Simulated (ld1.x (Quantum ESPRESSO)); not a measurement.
# Pseudopotential generation, with input and output: Fr

- system: francium (Fr, Z = 87), core [Xe] 4f14 5d10, reference valence 6s2 6p6 7s1 7p0, valence charge 9.
- method: PAW potential, revPBE, scalar-relativistic, made with ld1.x (Quantum ESPRESSO) 7.5

Input file:
```
 &input
   title='Fr', zed=87., rel=1, dft='REVPBE', iswitch=3,
   config='[Rn] 5f-2 6d-2 7s1 7p0',
   nld=4, rlderiv=5.05, eminld=-4.0, emaxld=5.0, deld=0.02
 /
 &inputp
   pseudotype=3, lpaw=.true., tm=.true., lloc=-1, rcloc=3.65,
   nlcc=.false.,
   which_augfun='BESSEL', rmatch_augfun=1.85,
   file_pseudopw='Fr.UPF', file_wfcaegen='ae.wfc', file_wfcncgen='nc.wfc', file_beta='beta', file_chi='chi', file_wfcusgen='us.wfc'
 /
7
6S  1  0   2.00   0.00  2.45  3.25  0.0
7S  2  0   1.00   0.00  2.45  3.25  0.0
6P  2  1   6.00   0.00  3.35  4.65  0.0
7P  3  1   0.00   0.00  3.35  4.65  0.0
6D  3  2  -2.00  -0.20  3.25  4.45  0.0
6D  3  2  -2.00   0.80  3.25  4.45  0.0
5F  4  3  -2.00   0.35  3.20  3.85  0.0
 &test
   configts(1)='6s2 6p6 7s1 7p0'
 /
```

Input of the test run:
```
 &input
   title='Fr', zed=87., rel=1, dft='REVPBE', iswitch=2,
   config='[Rn] 5f-2 6d-2 7s1 7p0'
 /
 &test
   file_pseudo='Fr.UPF', nconf=6,
   configts(1)='6s2 6p6 7s1 7p0',
   configts(2)='6s2 6p6 7s0 7p0',
   configts(3)='6s2 6p6 7s0.5 7p0',
   configts(4)='6s2 6p6 7s0 7p1',
   configts(5)='6s1 6p6 7s1 7p0',
   configts(6)='6s2 6p5 7s1 7p0'
 /
```

Hardware: 1 CPU thread, shared host.

Command:
```bash
ld1.x < Fr.in > Fr.out
```

Log:
```
     Program LD1 v.7.5

     !!!!!!!!!!!!!!!!!!! WARNING !!!!!!!!!!!!!!!!!!!!!!!
     Message from routine ld1_readin:
     US requires at least two energies per channel 5F
     !!!!!!!!!!!!!!!!!!!!!!!!!!!!!!!!!!!!!!!!!!!!!!!!!!!
     --------------------------- All-electron run ----------------------------

     Fr
     scalar relativistic calculation

     atomic number is 87.00
     dft =REVPBE   lsd =0 sic =0 latt =0  beta=0.20 tr2=1.0E-14
     Exchange-correlation= REVPBE
                           (   1   4   4   4   0   0   0)
     mesh =1287 r(mesh) = 100.39294 a.u. xmin = -7.00 dx = 0.01250
     1 Ry =  13.60569312 eV, c = 137.03599908

     n l     nl                  e(Ry)          e(Ha)          e(eV)
     1 0     1S 1( 2.00)     -7454.4185     -3727.2092   -101422.5301
     2 0     2S 1( 2.00)     -1363.6843      -681.8422    -18553.8705
     2 1     2P 1( 6.00)     -1152.0979      -576.0489    -15675.0904
     3 0     3S 1( 2.00)      -336.3824      -168.1912     -4576.7153
     3 1     3P 1( 6.00)      -276.7804      -138.3902     -3765.7891
     4 0     4S 1( 2.00)       -81.3899       -40.6949     -1107.3653
     4 1     4P 1( 6.00)       -61.8920       -30.9460      -842.0835
     3 2     3D 1(10.00)      -220.7677      -110.3838     -3003.6971
     5 0     5S 1( 2.00)       -16.2995        -8.1498      -221.7665
     5 1     5P 1( 6.00)       -10.5499        -5.2749      -143.5385
     4 2     4D 1(10.00)       -40.8189       -20.4094      -555.3688
     6 0     6S 1( 2.00)        -2.0900        -1.0450       -28.4356
     5 2     5D 1(10.00)        -4.2346        -2.1173       -57.6151
     4 3     4F 1(14.00)       -17.9444        -8.9722      -244.1455
     6 1     6P 1( 6.00)        -0.8969        -0.4484       -12.2026
     7 0     7S 1( 1.00)        -0.1541        -0.0770        -2.0963
     7 1     7P 1( 0.00)        -0.0446        -0.0223        -0.6075

     final scf error:  3.5E-15 reached in  26 iterations

     Etot =  -48518.139296 Ry,  -24259.069648 Ha, -660122.914155 eV

     Ekin =   55909.836647 Ry,   27954.918323 Ha,  760692.079975 eV
     Encl = -121921.749103 Ry,  -60960.874551 Ha,-1658829.903310 eV
     Eh   =   18350.461962 Ry,    9175.230981 Ha,  249670.754120 eV
     Exc  =    -856.688802 Ry,    -428.344401 Ha,  -11655.844939 eV

     normalization and overlap integrals

     s(1S/1S) =  1.000000  <r> =   0.0148  <r2> =    0.0003  r(max) =   0.0090
     s(2S/2S) =  1.000000  <r> =   0.0622  <r2> =    0.0046  r(max) =   0.0528
     s(2P/2P) =  1.000000  <r> =   0.0572  <r2> =    0.0040  r(max) =   0.0443
     s(3S/3S) =  1.000000  <r> =   0.1604  <r2> =    0.0295  r(max) =   0.1491
     s(3P/3P) =  1.000000  <r> =   0.1635  <r2> =    0.0310  r(max) =   0.1491
     s(4S/4S) =  1.000000  <r> =   0.3501  <r2> =    0.1382  r(max) =   0.3317
     s(4P/4P) =  1.000000  <r> =   0.3751  <r2> =    0.1597  r(max) =   0.3531
     s(3D/3D) =  1.000000  <r> =   0.1484  <r2> =    0.0258  r(max) =   0.1220
     s(5S/5S) =  1.000000  <r> =   0.7498  <r2> =    0.6285  r(max) =   0.7023
     s(5P/5P) =  1.000000  <r> =   0.8476  <r2> =    0.8070  r(max) =   0.7859
     s(4D/4D) =  1.000000  <r> =   0.3914  <r2> =    0.1764  r(max) =   0.3576
     s(6S/6S) =  1.000000  <r> =   1.7630  <r2> =    3.4856  r(max) =   1.5826
     s(5D/5D) =  1.000000  <r> =   1.0340  <r2> =    1.2211  r(max) =   0.9018
     s(4F/4F) =  1.000000  <r> =   0.3971  <r2> =    0.1863  r(max) =   0.3156
     s(6P/6P) =  1.000000  <r> =   2.2561  <r2> =    5.7796  r(max) =   1.9330
     s(7S/7S) =  1.000000  <r> =   5.5916  <r2> =   35.8111  r(max) =   4.6371
     s(7P/7P) =  1.000000  <r> =   8.8964  <r2> =   90.9622  r(max) =   7.1821

     ------------------------ End of All-electron run ------------------------

     --------------------- Generating PAW atomic setup --------------------

      Generating local potential from pseudized AE potential:
      Matching radius rcloc =   3.6500

      Local pseudo, rcloc= 3.611 Estimated cut-off energy=     1.92 Ry

      Computing core charge for PAW:

       r > 1.40 : true rho core
       r < 1.40 : rho core = a sin(br)/r    a=  10.80  b=   1.93

      Integrated core pseudo-charge :  10.10
      Wfc-us  6S rcutus= 3.268  Estimated cut-off energy=     5.37 Ry
      Wfc-us  7S rcutus= 3.268  Estimated cut-off energy=    10.91 Ry
      Wfc-us  6P rcutus= 4.637  Estimated cut-off energy=     4.14 Ry
      Wfc-us  7P rcutus= 4.637  Estimated cut-off energy=     7.74 Ry
      Wfc-us  6D rcutus= 4.411  Estimated cut-off energy=     5.36 Ry
      Wfc-us  6D rcutus= 4.411  Estimated cut-off energy=    10.53 Ry
      Wfc-us  5F rcutus= 3.893  Estimated cut-off energy=     9.79 Ry

     Required augmentation: BESSEL   radius:    1.850000
     Suggested rho cutoff for augmentation:  44.60 Ry

     Estimated PAW energy = -886.363508 Ryd

     The PAW screened D coefficients
    -0.04563     0.71447     0.00000     0.00000     0.00000     0.00000
     0.00000
     0.71447     0.34350     0.00000     0.00000     0.00000     0.00000
     0.00000
     0.00000     0.00000    -0.67061     0.16885     0.00000     0.00000
     0.00000
     0.00000     0.00000     0.16885     0.07887     0.00000     0.00000
     0.00000
     0.00000     0.00000     0.00000     0.00000    -0.00315     0.02203
     0.00000
     0.00000     0.00000     0.00000     0.00000     0.02203    -0.11496
     0.00000
     0.00000     0.00000     0.00000     0.00000     0.00000     0.00000
    -0.02379

     The PAW descreened D coefficients (US)
     1.21420    -0.35452     0.00000     0.00000     0.00000     0.00000
     0.00000
    -0.35452    -0.62949     0.00000     0.00000     0.00000     0.00000
     0.00000
     0.00000     0.00000     3.96170    -0.97277     0.00000     0.00000
     0.00000
     0.00000     0.00000    -0.97277    -1.81709     0.00000     0.00000
     0.00000
     0.00000     0.00000     0.00000     0.00000     0.07722    -0.13189
     0.00000
     0.00000     0.00000     0.00000     0.00000    -0.13189    -1.11325
     0.00000
     0.00000     0.00000     0.00000     0.00000     0.00000     0.00000
     0.47652

     ------------------- End of pseudopotential generation -------------------

     --------------------------- All-electron run ----------------------------

     Fr
     scalar relativistic calculation

     atomic number is 87.00
     dft = SLA  PW   REVX PBC   lsd =0 sic =0 latt =0  beta=0.20 tr2=1.0E-14
     Exchange-correlation=  SLA  PW   REVX PBC
                           (   1   4   4   4   0   0   0)
     mesh =1287 r(mesh) = 100.39294 a.u. xmin = -7.00 dx = 0.01250
     1 Ry =  13.60569312 eV, c = 137.03599908

     n l     nl                  e(Ry)          e(Ha)          e(eV)
     1 0     1S 1( 2.00)     -7454.4185     -3727.2092   -101422.5301
     2 0     2S 1( 2.00)     -1363.6843      -681.8422    -18553.8705
     2 1     2P 1( 6.00)     -1152.0979      -576.0489    -15675.0904
     3 0     3S 1( 2.00)      -336.3824      -168.1912     -4576.7153
     3 1     3P 1( 6.00)      -276.7804      -138.3902     -3765.7891
     4 0     4S 1( 2.00)       -81.3899       -40.6949     -1107.3653
     4 1     4P 1( 6.00)       -61.8920       -30.9460      -842.0835
     3 2     3D 1(10.00)      -220.7677      -110.3838     -3003.6971
     5 0     5S 1( 2.00)       -16.2995        -8.1498      -221.7665
     5 1     5P 1( 6.00)       -10.5499        -5.2749      -143.5385
     4 2     4D 1(10.00)       -40.8189       -20.4094      -555.3688
     6 0     6S 1( 2.00)        -2.0900        -1.0450       -28.4356
     5 2     5D 1(10.00)        -4.2346        -2.1173       -57.6151
     4 3     4F 1(14.00)       -17.9444        -8.9722      -244.1455
     6 1     6P 1( 6.00)        -0.8969        -0.4484       -12.2026
     7 0     7S 1( 1.00)        -0.1541        -0.0770        -2.0963
     7 1     7P 1( 0.00)        -0.0446        -0.0223        -0.6075

     final scf error:  3.5E-15 reached in  26 iterations

     Etot =  -48518.139296 Ry,  -24259.069648 Ha, -660122.914155 eV

     Ekin =   55909.836647 Ry,   27954.918323 Ha,  760692.079975 eV
     Encl = -121921.749103 Ry,  -60960.874551 Ha,-1658829.903310 eV
     Eh   =   18350.461962 Ry,    9175.230981 Ha,  249670.754120 eV
     Exc  =    -856.688802 Ry,    -428.344401 Ha,  -11655.844939 eV

     normalization and overlap integrals

     s(1S/1S) =  1.000000  <r> =   0.0148  <r2> =    0.0003  r(max) =   0.0090
     s(2S/2S) =  1.000000  <r> =   0.0622  <r2> =    0.0046  r(max) =   0.0528
     s(2P/2P) =  1.000000  <r> =   0.0572  <r2> =    0.0040  r(max) =   0.0443
     s(3S/3S) =  1.000000  <r> =   0.1604  <r2> =    0.0295  r(max) =   0.1491
     s(3P/3P) =  1.000000  <r> =   0.1635  <r2> =    0.0310  r(max) =   0.1491
     s(4S/4S) =  1.000000  <r> =   0.3501  <r2> =    0.1382  r(max) =   0.3317
     s(4P/4P) =  1.000000  <r> =   0.3751  <r2> =    0.1597  r(max) =   0.3531
     s(3D/3D) =  1.000000  <r> =   0.1484  <r2> =    0.0258  r(max) =   0.1220
     s(5S/5S) =  1.000000  <r> =   0.7498  <r2> =    0.6285  r(max) =   0.7023
     s(5P/5P) =  1.000000  <r> =   0.8476  <r2> =    0.8070  r(max) =   0.7859
     s(4D/4D) =  1.000000  <r> =   0.3914  <r2> =    0.1764  r(max) =   0.3576
     s(6S/6S) =  1.000000  <r> =   1.7630  <r2> =    3.4856  r(max) =   1.5826
     s(5D/5D) =  1.000000  <r> =   1.0340  <r2> =    1.2211  r(max) =   0.9018
     s(4F/4F) =  1.000000  <r> =   0.3971  <r2> =    0.1863  r(max) =   0.3156
     s(6P/6P) =  1.000000  <r> =   2.2561  <r2> =    5.7796  r(max) =   1.9330
     s(7S/7S) =  1.000000  <r> =   5.5916  <r2> =   35.8111  r(max) =   4.6371
     s(7P/7P) =  1.000000  <r> =   8.8964  <r2> =   90.9622  r(max) =   7.1821

     ------------------------ End of All-electron run ------------------------

     Computing logarithmic derivative in   5.02971
     Computing logarithmic derivative in   5.02971
     Computing the partial wave expansion
     R is outside the sphere for l=    0 j= 0.00
     R is outside the sphere for l=    0 j= 0.00
     R is outside the sphere for l=    1 j= 0.00
     R is outside the sphere for l=    1 j= 0.00
     R is outside the sphere for l=    2 j= 0.00
     R is outside the sphere for l=    2 j= 0.00
     R is outside the sphere for l=    3 j= 0.00

     ---------------------- Testing the pseudopotential ----------------------

     Fr
     scalar relativistic calculation

     atomic number is 87.00   valence charge is  9.00
     dft = SLA  PW   REVX PBC   lsd =0 sic =0 latt =0  beta=0.20 tr2=1.0E-14
     mesh =1287 r(mesh) = 100.39294 xmin = -7.00 dx = 0.01250

     n l     nl             e AE (Ry)        e PS (Ry)    De AE-PS (Ry)
     1 0     6S   1( 2.00)       -2.08998       -2.08997       -0.00000
     2 1     6P   1( 6.00)       -0.89688       -0.89687       -0.00000
     2 0     7S   1( 1.00)       -0.15408       -0.15408       -0.00000
     3 1     7P   1( 0.00)       -0.04465       -0.04465        0.00000

     eps = 6.2E-15  iter =  6

     Etot =  -48518.139296 Ry,  -24259.069648 Ha, -660122.914155 eV
     Etotps =  -886.363506 Ry,    -443.181753 Ha,  -12059.589861 eV

     Ekin =      85.559311 Ry,      42.779656 Ha,    1164.093736 eV
     Encl =    -145.739123 Ry,     -72.869562 Ha,   -1982.881785 eV
     Ehrt =      30.505110 Ry,      15.252555 Ha,     415.043168 eV
     Ecxc =    -856.688805 Ry,    -428.344402 Ha,  -11655.844980 eV

     ---------------------- End of pseudopotential test ----------------------
```

Output of the test run (extracts):
```
     ---------------------- Testing the pseudopotential ----------------------

     Fr
     scalar relativistic calculation

     atomic number is 87.00   valence charge is  9.00
     dft =SLA  PW   REVX PBC   lsd =0 sic =0 latt =0  beta=0.20 tr2=1.0E-14
     mesh =1287 r(mesh) = 100.39294 xmin = -7.00 dx = 0.01250

     n l     nl             e AE (Ry)        e PS (Ry)    De AE-PS (Ry)
     1 0     6S   1( 2.00)       -2.08998       -2.08997       -0.00000
     2 1     6P   1( 6.00)       -0.89688       -0.89687       -0.00000
     2 0     7S   1( 1.00)       -0.15408       -0.15408       -0.00000
     3 1     7P   1( 0.00)       -0.04465       -0.04465        0.00000

     eps = 7.5E-15  iter =  6

     Etot =  -48518.139296 Ry,  -24259.069648 Ha, -660122.914159 eV
     Etotps =  -886.363506 Ry,    -443.181753 Ha,  -12059.589860 eV

     Ekin =      85.559306 Ry,      42.779653 Ha,    1164.093668 eV
     Encl =    -145.739118 Ry,     -72.869559 Ha,   -1982.881718 eV
     Ehrt =      30.505110 Ry,      15.252555 Ha,     415.043168 eV
     Ecxc =    -856.688805 Ry,    -428.344402 Ha,  -11655.844978 eV

     ---------------------- End of pseudopotential test ----------------------

     ---------------------- Testing the pseudopotential ----------------------

     Fr
     scalar relativistic calculation

     atomic number is 87.00   valence charge is  9.00
     dft =SLA  PW   REVX PBC   lsd =0 sic =0 latt =0  beta=0.20 tr2=1.0E-14
     mesh =1287 r(mesh) = 100.39294 xmin = -7.00 dx = 0.01250

     n l     nl             e AE (Ry)        e PS (Ry)    De AE-PS (Ry)
     1 0     6S   1( 2.00)       -2.47537       -2.48965        0.01428  !
     2 1     6P   1( 6.00)       -1.27670       -1.27670        0.00000
     2 0     7S   1( 0.00)       -0.43731       -0.43731        0.00000
     3 1     7P   1( 0.00)       -0.25269       -0.25269        0.00000

     eps = 2.7E-19  iter =  4

     Etot =  -48517.848236 Ry,  -24258.924118 Ha, -660118.954082 eV
     Etotps =  -860.106058 Ry,    -430.053029 Ha,  -11702.339082 eV
     dEtot_ae =       0.291060 Ry
     dEtot_ps =      26.257448 Ry,   Delta E=     -25.966388 Ry

     Ekin =     -12.639482 Ry,      -6.319741 Ha,    -171.968919 eV
     Encl =       0.000000 Ry,       0.000000 Ha,       0.000000 eV
     Ehrt =       0.000000 Ry,       0.000000 Ha,       0.000000 eV
     Ecxc =    -847.466576 Ry,    -423.733288 Ha,  -11530.370163 eV

     ---------------------- End of pseudopotential test ----------------------

     ---------------------- Testing the pseudopotential ----------------------

     Fr
     scalar relativistic calculation

     atomic number is 87.00   valence charge is  9.00
     dft =SLA  PW   REVX PBC   lsd =0 sic =0 latt =0  beta=0.20 tr2=1.0E-14
     mesh =1287 r(mesh) = 100.39294 xmin = -7.00 dx = 0.01250

     n l     nl             e AE (Ry)        e PS (Ry)    De AE-PS (Ry)
     1 0     6S   1( 2.00)       -2.27042       -2.27238        0.00196
     2 1     6P   1( 6.00)       -1.07539       -1.07571        0.00032
     2 0     7S   1( 0.50)       -0.28711       -0.28695       -0.00015
     3 1     7P   1( 0.00)       -0.14660       -0.15195        0.00535  !

     eps = 5.6E-15  iter = 34

     Etot =  -48518.029900 Ry,  -24259.014950 Ha, -660121.425751 eV
     Etotps =  -886.254158 Ry,    -443.127079 Ha,  -12058.102096 eV
     dEtot_ae =       0.109396 Ry
     dEtot_ps =       0.109349 Ry,   Delta E=       0.000047 Ry

     Ekin =      85.292134 Ry,      42.646067 Ha,    1160.458599 eV
     Encl =    -143.903778 Ry,     -71.951889 Ha,   -1957.910647 eV
     Ehrt =      28.939683 Ry,      14.469842 Ha,     393.744448 eV
     Ecxc =    -856.582196 Ry,    -428.291098 Ha,  -11654.394496 eV

     ---------------------- End of pseudopotential test ----------------------

     ---------------------- Testing the pseudopotential ----------------------

     Fr
     scalar relativistic calculation

     atomic number is 87.00   valence charge is  9.00
     dft =SLA  PW   REVX PBC   lsd =0 sic =0 latt =0  beta=0.20 tr2=1.0E-14
     mesh =1287 r(mesh) = 100.39294 xmin = -7.00 dx = 0.01250

     n l     nl             e AE (Ry)        e PS (Ry)    De AE-PS (Ry)
     1 0     6S   1( 2.00)       -2.19921       -2.21131        0.01211  !
     2 1     6P   1( 6.00)       -1.00235       -1.00235        0.00000
     2 0     7S   1( 0.00)       -0.20886       -0.20886        0.00000
     3 1     7P   1( 1.00)       -0.09348       -0.10587        0.01239  !

     eps = 1.2E-19  iter =  4

     Etot =  -48518.026636 Ry,  -24259.013318 Ha, -660121.381348 eV
     Etotps =  -858.009173 Ry,    -429.004586 Ha,  -11673.809504 eV
     dEtot_ae =       0.112660 Ry
     dEtot_ps =      28.354333 Ry,   Delta E=     -28.241674 Ry

     Ekin =     -10.542597 Ry,      -5.271299 Ha,    -143.439341 eV
     Encl =       0.000000 Ry,       0.000000 Ha,       0.000000 eV
     Ehrt =       0.000000 Ry,       0.000000 Ha,       0.000000 eV
     Ecxc =    -847.466576 Ry,    -423.733288 Ha,  -11530.370163 eV

     ---------------------- End of pseudopotential test ----------------------
```

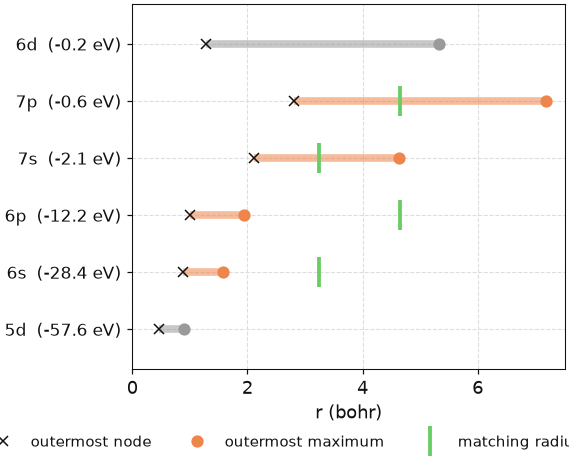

Figure 1. Outer shells of the all-electron reference atom: each bar runs from the outermost node (or the nucleus) to the outermost maximum of u(r); the tick is the radius chosen for the pseudo-wave. Shells without a tick have no pseudo-wave of their own. Levels, nodes and maxima are from ld1.x, scalar-relativistic.

- Radii against the shells: 6s: 3.25 bohr, outside the maximum; 6p: 4.65 bohr, outside the maximum; 7s: 3.25 bohr, between node and maximum; 7p: 4.65 bohr, between node and maximum. The s, p and d channels couldn't be tested for ghost states or cutoffs, since the overlap operator isn't positive definite there.

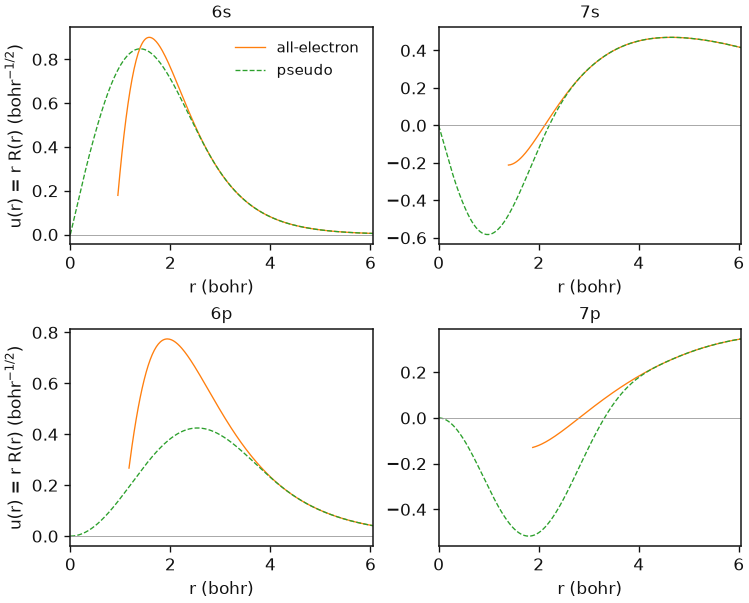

Figure 2. All-electron valence functions (solid) with their pseudo partners (dashed). The innermost oscillations of some all-electron curves aren't drawn. Reference configuration 6s2 6p6 7s1 7p0.

- Matching radii: 6s at 3.25 bohr; 7s at 3.25 bohr; 6p at 4.65 bohr; 7p at 4.65 bohr. The curves merge smoothly, so the plot gives these only roughly.
- Nodes of the pseudo-waves: 6s has no node; 7s has a node at about 2.2 bohr; 6p has no node; 7p has a node at about 3.3 bohr. A node in 7s and 7p is allowed, since a lower shell of the same l is also in the valence. The potential isn't sound: its overlap operator has a negative eigenvalue, -10.

Summary:

- outcome: generated, but the overlap operator is not positive, so unusable
- configuration tests: test run stopped at test 4 of 5 (negative rho), 2 before it not solved
- lowest eigenvalue of the overlap operator S in a Bessel basis (separate test): -10 (p channel); it is negative, so in a basis up to 400 Ry S is not positive definite
- largest excitation error among the tests solved: +0.6 meV (all-electron minus pseudo) for 6s2 6p6 7s0.5 7p0
- range over which the phases arctan(r u′/u) at the test radius agree within 0.05 rad (a looser test near the poles than one of phase shifts): p: between about -0.1 and 0.0 Ry; d: up to about 2.7 Ry; f: up to about 0.6 Ry; s: not judged
- wall time: 3.7 s

Notes:

The s, p and d channels couldn't be tested for ghost states or cutoffs, since the overlap operator isn't positive definite there.
